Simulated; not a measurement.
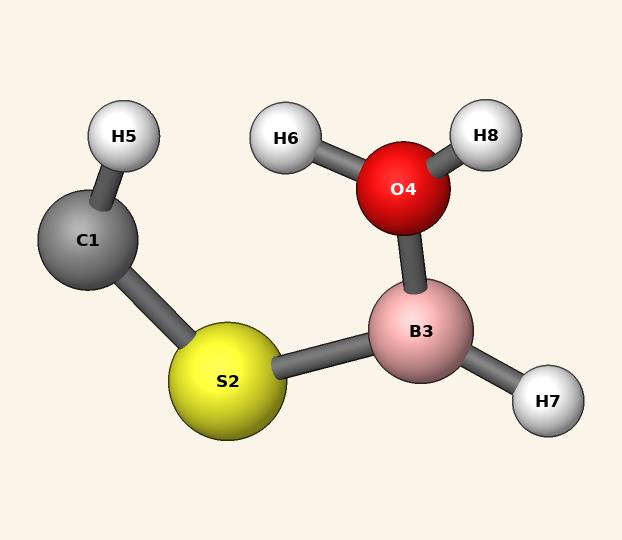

The questions are on Mulliken charges. Charge +1, singlet. The geometry was computed by an optimisation with PBE-D4/def2-SVP. No frequency run is at hand to confirm it as a minimum. Properties computed with RKS PBE-D4/def2-SVP.

List the Mulliken charges.

| atom | value (e) |
| --- | --- |
| C1 | −0.07 |
| S2 | 0.19 |
| B3 | 0.09 |
| O4 | 0.07 |
| H5 | 0.10 |
| H6 | 0.18 |
| H7 | 0.14 |
| H8 | 0.30 |

Mulliken values depend strongly on the basis set and can even reverse the polarity of a bond.

Cost: the run behind this (8 atoms in its input) needed 13 s on 2 threads of Arm Neoverse V2. The host was shared, so the time is rough. The program was a development build.
